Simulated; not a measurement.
**Na + FF (NaF2) radical: an exchange reaction of three atoms**

A grid of calculations on Na + FF (F2Na), spin multiplicity 2, to see where the energy is lowest and how it rises around there.

The runs use an electronic-structure code; UKS PBE-D4/def2-SVPD.

## 1. Reference run: F₂, relaxed

input.yaml reads:

```yaml
crystal:
  periodic: [false, false, false]
  atoms:
    - { symbol: F, position_ang: [0.0, 0.0, 0.0] }
    - { symbol: F, position_ang: [1.2, 0.0, 0.0] }
basis:
  gaussian: { orbitals: def2-SVPD }
hamiltonian:
  xc: pbe
  dispersion: d4
output:
  forces: true
relax:
  f_tol: 0.003
  max_steps: 120
```

Started as:

```bash
dft run input.yaml --threads 1 --pin off --max-ram 2560MiB --backend cpu --events-out ev --progress --plain --runs-dir out
```

The log of the run, shortened:

```text
Warning: RAYON_NUM_THREADS=1 ignored (pool sized by the plan → 1); use --threads N
[...]
Functional definition: PBE
[...]
370 factors; their error is unknown
[...]
mean field -5418.95969814 eV, -199.1430958039 hartree, gradient 2.6e-5 eV, S^2 0.000000; 0 other end points of the search recorded, 0 dependent functions left out
[...]
reference -5418.95973132 eV, -199.1430970231 hartree; 9, 9 occupied and 37, 37 virtual orbitals, 370 factors
relax step   1: F+E_penalty+E_count = -5418.96489400 eV  Δ(F+E_penalty+E_count) = +0.000e0 eV  max|allowed force component| = 1.421e1 eV/Å  Δτ_max = 0.0000 Å  (22 SCF iters, accepted)
[...]
relax step   5: F+E_penalty+E_count = -5420.19069158 eV  Δ(F+E_penalty+E_count) = +2.429e-4 eV  max|allowed force component| = 1.342e-1 eV/Å  Δτ_max = 0.0026 Å  (26 SCF iters, rejected (line search))
[...]
relax step   6: F+E_penalty+E_count = -5420.19095994 eV  Δ(F+E_penalty+E_count) = -2.551e-5 eV  max|allowed force component| = 4.131e-5 eV/Å  Δτ_max = 0.0006 Å  (26 SCF iters, accepted)
370 factors; their error is unknown
[...]
mean field -5420.18577716 eV, -199.1881533769 hartree, gradient 2.0e-5 eV, S^2 0.000000; 1 other end points of the search recorded, 0 dependent functions left out
[...]
reference -5420.18581148 eV, -199.1881546381 hartree; 9, 9 occupied and 37, 37 virtual orbitals, 370 factors
Total energy: -5420.19099427 eV, -199.1883451018 hartree
Atom 0 at    -0.107814     0.000000     0.000000 Å, force     0.000042    -0.000000     0.000000 eV/Å
Atom 1 at     1.307814    -0.000000    -0.000000 Å, force    -0.000042     0.000000    -0.000000 eV/Å
Dipole moment:     0.000000    -0.000000     0.000000 e Å
```

Wall time 1.9 s (1 thread of Arm Neoverse V2, shared host); peak memory 0.079 GiB.

Step by step:

```tsv
step	energy from step 1 (eV)	largest force component (eV/Å)
1	0.0000	14.2120
2	-1.1043	3.3410
3	-1.2120	1.0212
4	-1.2260	0.0409
5	-1.2258	0.1342
6	-1.2261	0.0000
```

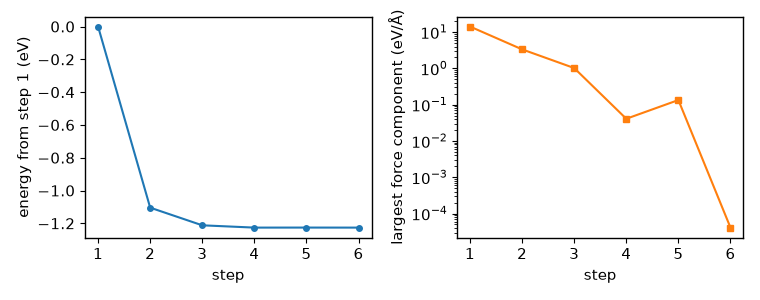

Energy and largest force along the relaxation.

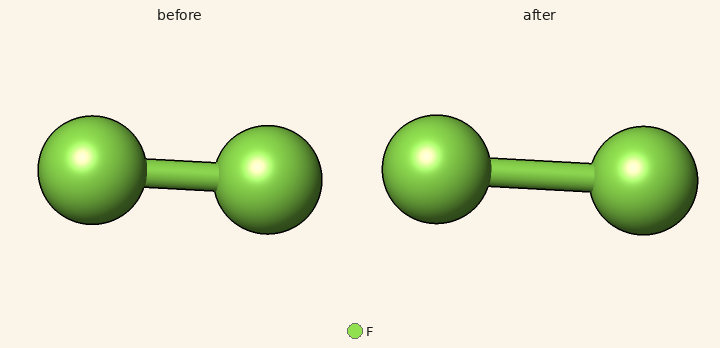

The geometry before (left) and after (right).

The bond:

```tsv
bond	before (Å)	after (Å)	change (Å)
F1–F2	1.200	1.416	+0.216
```

## 2. Plan of the scan

The axes are (1) distance Na1–F2: 12 values from 1.808 to 4.208 Å; (2) distance F2–F3: 12 values from 0.960 to 3.360 Å.

Nothing else is relaxed (the angle Na1–F2–F3 is fixed at 100 degrees). Energies count from Na far from the relaxed FF (each part in its own basis). Points are written as (first, second).

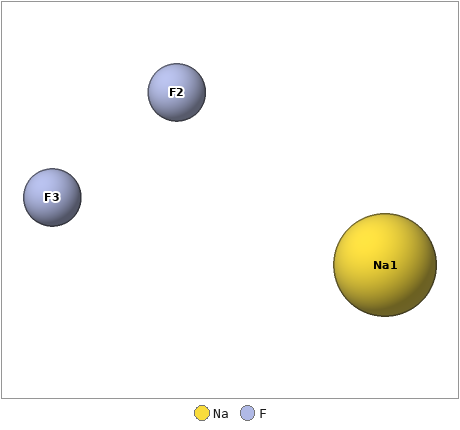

The geometry at (3.394 Å, 2.051 Å).

Below, 3 of the grid's runs; all are launched alike.

## 3. Grid point (2.070 Å, 2.051 Å)

input.yaml reads:

```yaml
crystal:
  periodic: [false, false, false]
  atoms:
    - { symbol: Na, position_ang: [-2.07, 0.0, 0.0] }
    - { symbol: F, position_ang: [0.0, 0.0, 0.0] }
    - { symbol: F, position_ang: [0.356152, 2.019841, 0.0] }
magnetization:
  spin_polarized: true
  initial_magnetization: 1
basis:
  gaussian: { orbitals: def2-SVPD }
hamiltonian:
  xc: pbe
  dispersion: d4
output:
  forces: true
```

Started as:

```bash
dft run input.yaml --threads 1 --pin off --max-ram 2560MiB --backend cpu --events-out ev --progress --plain --runs-dir out
```

The log of the run, shortened:

```text
Warning: RAYON_NUM_THREADS=1 ignored (pool sized by the plan → 1); use --threads N
[...]
Functional definition: PBE
[...]
565 factors; their error is unknown
[...]
mean field -9835.31491031 eV, -361.4411563380 hartree, gradient 1.7e-6 eV, S^2 0.752529; 6 other end points of the search recorded, 0 dependent functions left out
[...]
reference -9835.31496371 eV, -361.4411583004 hartree; 15, 14 occupied and 49, 50 virtual orbitals, 565 factors
Total energy: -9835.33644330 eV, -361.4419476608 hartree
Atom 0 at    -2.070000     0.000000     0.000000 Å, force     0.588575     0.331443    -0.000000 eV/Å
Atom 1 at     0.000000     0.000000     0.000000 Å, force    -0.212571    -0.125403     0.000000 eV/Å
Atom 2 at     0.356152     2.019841     0.000000 Å, force    -0.376004    -0.206039    -0.000000 eV/Å
Dipole moment:    -1.959740    -0.721939     0.000000 e Å
```

Run time: 4.7 s. Hardware: 1 thread of Arm Neoverse V2, shared host; peak memory 0.12 GiB.

That is −403 kJ/mol from the zero.

## 4. Point (3.394 Å, 2.051 Å)

input.yaml: that of step 3 with these lines changed.

```diff
@@ -3,3 +3,3 @@
   atoms:
-    - { symbol: Na, position_ang: [-2.07, 0.0, 0.0] }
+    - { symbol: Na, position_ang: [-3.394, 0.0, 0.0] }
     - { symbol: F, position_ang: [0.0, 0.0, 0.0] }
```

Started as:

```bash
dft run input.yaml --threads 1 --pin off --max-ram 2560MiB --backend cpu --events-out ev --progress --plain --runs-dir out
```

The log of the run, shortened:

```text
Warning: RAYON_NUM_THREADS=1 ignored (pool sized by the plan → 1); use --threads N
[...]
Functional definition: PBE
[...]
565 factors; their error is unknown
[...]
mean field -9833.59714634 eV, -361.3780296764 hartree, gradient 3.4e-5 eV, S^2 0.754076; 10 other end points of the search recorded, 0 dependent functions left out
[...]
reference -9833.59720307 eV, -361.3780317612 hartree; 15, 14 occupied and 49, 50 virtual orbitals, 565 factors
Total energy: -9833.62991896 eV, -361.3792340480 hartree
Atom 0 at    -3.394000     0.000000     0.000000 Å, force     1.110504     0.157113    -0.000000 eV/Å
Atom 1 at     0.000000     0.000000     0.000000 Å, force    -0.826330    -0.042711     0.000000 eV/Å
Atom 2 at     0.356152     2.019841     0.000000 Å, force    -0.284174    -0.114401    -0.000000 eV/Å
Dipole moment:    -3.277139    -0.841024    -0.000000 e Å
```

Run time: 8.6 s. Hardware: 1 thread of Arm Neoverse V2, shared host; peak memory 0.13 GiB.

That is −238 kJ/mol from the zero.

## 5. The run at (2.899 Å, 1.066 Å)

input.yaml reads:

```yaml
crystal:
  periodic: [false, false, false]
  atoms:
    - { symbol: Na, position_ang: [-2.899, 0.0, 0.0] }
    - { symbol: F, position_ang: [0.0, 0.0, 0.0] }
    - { symbol: F, position_ang: [0.185109, 1.049805, 0.0] }
magnetization:
  spin_polarized: true
  initial_magnetization: 1
basis:
  gaussian: { orbitals: def2-SVPD }
hamiltonian:
  xc: pbe
  dispersion: d4
output:
  forces: true
```

Started as:

```bash
dft run input.yaml --threads 1 --pin off --max-ram 2560MiB --backend cpu --events-out ev --progress --plain --runs-dir out
```

The log of the run, shortened:

```text
Warning: RAYON_NUM_THREADS=1 ignored (pool sized by the plan → 1); use --threads N
[...]
Functional definition: PBE
[...]
565 factors; their error is unknown
[...]
mean field -9826.61999714 eV, -361.1216241727 hartree, gradient 8.7e-6 eV, S^2 0.750028; 0 other end points of the search recorded, 0 dependent functions left out
[...]
reference -9826.62004583 eV, -361.1216259621 hartree; 15, 14 occupied and 49, 50 virtual orbitals, 565 factors
Total energy: -9826.66224168 eV, -361.1231766309 hartree
Atom 0 at    -2.899000     0.000000     0.000000 Å, force    -0.135593    -0.030226    -0.000000 eV/Å
Atom 1 at     0.000000     0.000000     0.000000 Å, force    -6.476080   -36.993051    -0.000000 eV/Å
Atom 2 at     0.185109     1.049805     0.000000 Å, force     6.611673    37.023278     0.000000 eV/Å
Dipole moment:     0.227220     0.003025    -0.000000 e Å
```

It took 1.7 s on 1 thread of Arm Neoverse V2, shared host; peak memory 0.12 GiB.

That is 434 kJ/mol from the zero.

## 6. Energy over the grid

104 points were computed, and 40 have no value (skipped by design, atoms too close, or no result). Energies in kJ/mol, from Na far from the relaxed FF (each part in its own basis):

| distance F2–F3 (Å) ↓, distance Na1–F2 (Å) → | 1.808 | 1.914 | 2.070 | 2.251 | 2.452 | 2.669 | 2.899 | 3.142 | 3.394 | 3.657 | 3.928 | 4.208 |
| --- | --- | --- | --- | --- | --- | --- | --- | --- | --- | --- | --- | --- |
| 3.360 | −326 | – | −343 | – | −302 | – | −245 | – | −189 | – | −143 | – |
| 3.080 | −333 | −350 | −351 | −335 | −309 | −280 | −251 | −222 | −195 | – | −148 | −128 |
| 2.809 | −343 | – | −361 | – | −319 | – | −260 | – | −203 | – | −155 | – |
| 2.546 | −357 | −373 | −374 | −358 | −331 | −302 | −272 | −242 | −214 | – | −166 | −145 |
| 2.294 | −374 | – | −390 | – | −347 | – | −287 | – | −228 | – | −179 | – |
| 2.051 | −387 | −403 | −403 | −386 | −359 | −329 | −298 | −267 | −238 | −212 | −189 | −170 |
| 1.821 | −378 | – | −393 | – | −349 | – | −287 | – | −227 | – | −181 | – |
| 1.604 | −305 | −321 | −320 | −303 | −277 | −249 | −222 | −197 | −177 | −160 | −146 | −134 |
| 1.403 | −109 | – | −138 | – | −119 | – | −93 | – | −72 | – | −57 | – |
| 1.222 | 177 | 144 | 118 | 105 | 98 | 92 | 89 | – | 88 | 87 | 88 | 88 |
| 1.066 | 545 | – | 475 | – | 447 | – | 434 | – | 431 | – | 430 | – |
| 0.960 | 1107 | 1069 | 1036 | 1017 | 1005 | 997 | 992 | 989 | 988 | 987 | 987 | – |

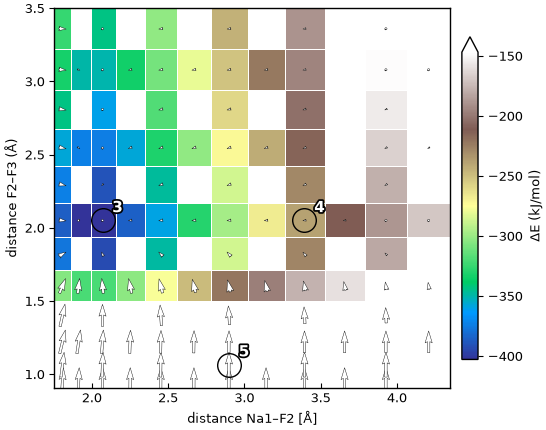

The map; numbers mark the steps of this session that print a point's run. In the figure: one coloured cell a grid point, arrows along the force (downhill), longer where it is stronger, one colour for all values above the top of the scale, blanks where no value was computed.

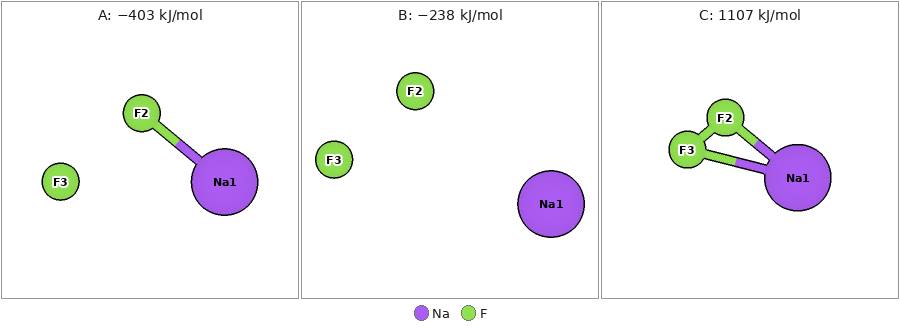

Structures on the grid, at one scale: A at (2.070 Å, 2.051 Å); B at (3.394 Å, 2.051 Å); C at (1.808 Å, 0.960 Å).

The dipole moment (D) at each point:

| distance F2–F3 (Å) ↓, distance Na1–F2 (Å) → | 1.808 | 1.914 | 2.070 | 2.251 | 2.452 | 2.669 | 2.899 | 3.142 | 3.394 | 3.657 | 3.928 | 4.208 |
| --- | --- | --- | --- | --- | --- | --- | --- | --- | --- | --- | --- | --- |
| 3.360 | 9.5 | – | 10.7 | – | 12.6 | – | 14.8 | – | 17.3 | – | 20.0 | – |
| 3.080 | 9.3 | 9.8 | 10.5 | 11.4 | 12.4 | 13.5 | 14.6 | 15.8 | 17.1 | – | 19.7 | 20.8 |
| 2.809 | 9.2 | – | 10.4 | – | 12.2 | – | 14.4 | – | 16.9 | – | 19.4 | – |
| 2.546 | 9.1 | 9.6 | 10.3 | 11.1 | 12.1 | 13.1 | 14.2 | 15.4 | 16.7 | – | 19.1 | 20.0 |
| 2.294 | 9.0 | – | 10.1 | – | 11.9 | – | 14.1 | – | 16.5 | – | 18.8 | – |
| 2.051 | 8.9 | 9.3 | 10.0 | 10.9 | 11.8 | 12.8 | 13.9 | 15.1 | 16.3 | 17.4 | 17.9 | 18.2 |
| 1.821 | 8.8 | – | 9.9 | – | 11.6 | – | 13.7 | – | 15.5 | – | 16.1 | – |
| 1.604 | 8.6 | 9.0 | 9.6 | 10.3 | 10.8 | 11.0 | 11.1 | 11.1 | 11.3 | 11.4 | 11.7 | 12.0 |
| 1.403 | 5.8 | – | 5.6 | – | 5.3 | – | 5.3 | – | 5.4 | – | 5.7 | – |
| 1.222 | 1.4 | 1.4 | 1.4 | 1.3 | 1.2 | 1.1 | 0.9 | – | 0.5 | 0.3 | 0.2 | 0.1 |
| 1.066 | 2.7 | – | 2.4 | – | 1.8 | – | 1.1 | – | 0.5 | – | 0.2 | – |
| 0.960 | 2.7 | 2.6 | 2.4 | 2.1 | 1.8 | 1.4 | 1.1 | 0.7 | 0.5 | 0.3 | 0.2 | – |

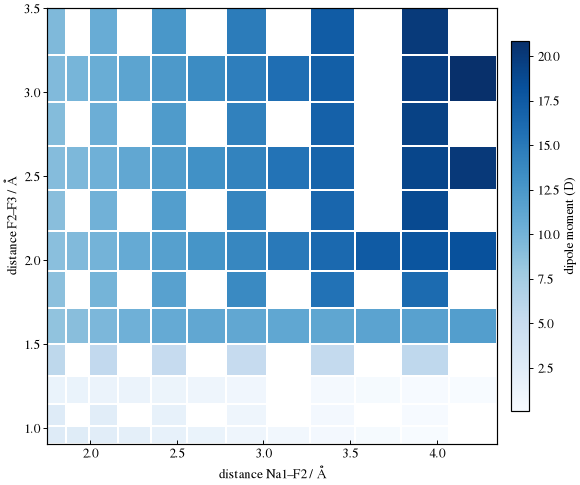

The dipole moment over the grid. Drawn: one coloured cell a grid point, blanks where no value was computed.

## 7. Results

| quantity | value |
| --- | --- |
| lowest point | (2.070 Å, 2.051 Å), −403 kJ/mol |
| highest computed point (blank points may lie higher) | (1.808 Å, 0.960 Å), 1510 kJ/mol above the lowest |
| dipole moment (D) | 0.1 at (4.208 Å, 1.222 Å) to 20.8 at (4.208 Å, 3.080 Å); 10.0 at the lowest point |
| time for the whole task | 14 min on 1 thread, shared host |

What this shows: The lowest computed point is at (2.070 Å, 2.051 Å), −403 kJ/mol from Na far from the relaxed FF (each part in its own basis). The highest computed point, (1.808 Å, 0.960 Å), lies 1510 kJ/mol above the lowest.
